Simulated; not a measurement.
## Electronic structure of C4H6F2O (SMILES FC1CCOC1F) in real space

```xyz
13

F     0.4479   -1.6988    1.0101
C     0.3149   -0.3223    0.9713
C    -1.0086    0.0612    0.3473
C    -0.7127   -0.0296   -1.1478
O     0.7143    0.0420   -1.2765
C     1.2953    0.2221   -0.0538
F     1.4634    1.5750    0.2144
H     0.4847    0.0682    1.9750
H    -1.2566    1.0827    0.6400
H    -1.8100   -0.6016    0.6720
H    -1.1623    0.7860   -1.7167
H    -1.0336   -0.9803   -1.5786
H     2.2838   -0.2396   -0.0418
```

Geometry: PBE0-D4/def2-TZVP.

Theory: RKS PBE0-D4/def2-TZVPP.

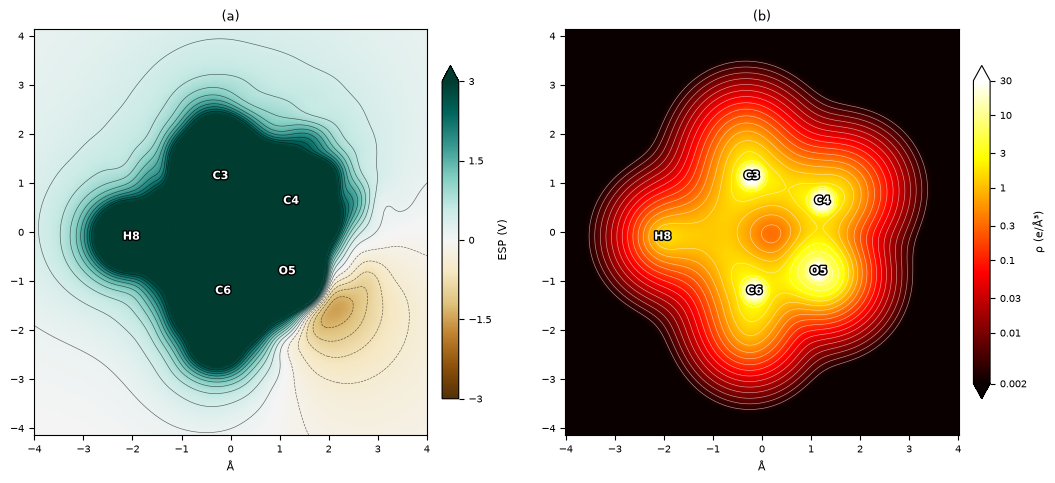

Figure 1. (a) electrostatic potential; (b) electron density on the plane of atoms C3, C4 and O5.

Read the bonding off the picture.

Answer. The section cuts through C, O and H sites. C–O (1.37 Å): ρ at the midpoint is about 2.3 e/Å³, with its minimum of 2 e/Å³ about 0.5 Å from C. C–C (1.53 Å): the density is about 1.7 e/Å³ at the midpoint. C–O (1.43 Å): ρ at the midpoint is about 1.9 e/Å³, with its minimum of 1.7 e/Å³ about 0.5 Å from C. In this plane, outside the dense part of the molecule, the potential is most negative (−1.5 V) near O5.

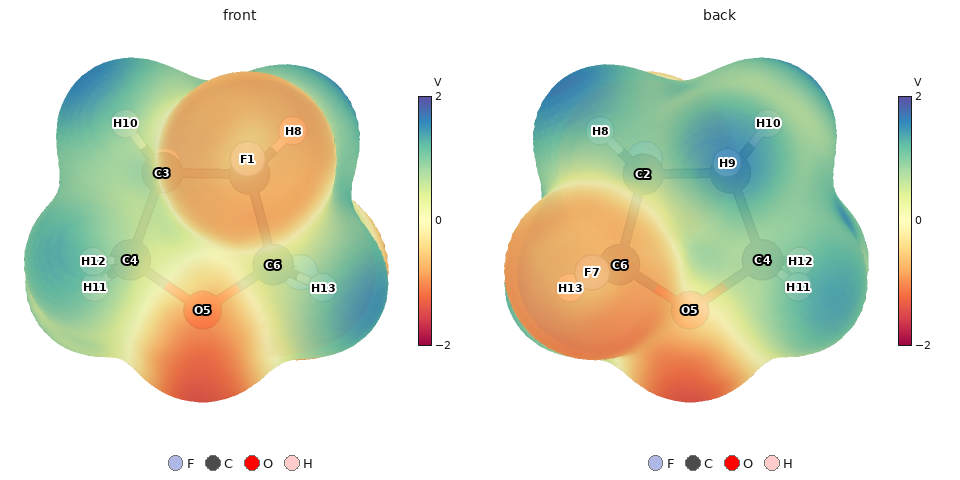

Figure 2. The molecular electrostatic potential painted on the density surface at 0.004 e/bohr³, seen from the front and from behind; the colour scale runs from red (negative) to blue (positive).

Which sites attract a positive test charge, and which a negative one?

Answer. A positive charge is drawn to the negative regions and a negative charge to the positive ones. The most negative region (about −1.4 V) lies over O5, the most positive (about +1.6 V) over H8, H9 and H10. O5 is a likely acceptor of a hydrogen bond.

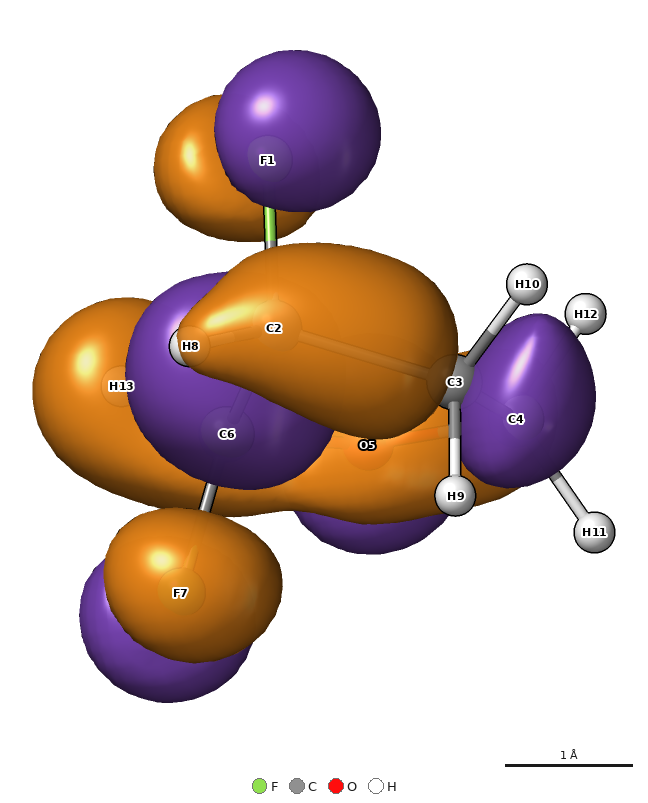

Figure 3. The HOMO−1 at ±0.1 Å⁻³ᐟ² (orange and purple are the two phases), seen at an oblique angle.

Where does this orbital lie, and at what energy?

Answer. Its weight (Hirshfeld) is mainly on O5 (about 15 %), C2 (about 15 %), C6 (about 15 %), F7 (about 15 %), F1 (about 15 %) and C3 (about 5 %). Its energy is −9.20 eV.

The PBE0-D4/def2-TZVPP single point behind this (13 atoms in its input) took 1.6 s (wall time) on 4 threads of AMD EPYC 9R45. Launch command: `dft run in.yaml --threads 4 --pin off --events-out ev --progress --plain --max-ram 11315MiB`. The host was shared, so the time is rough. The program was a development build.
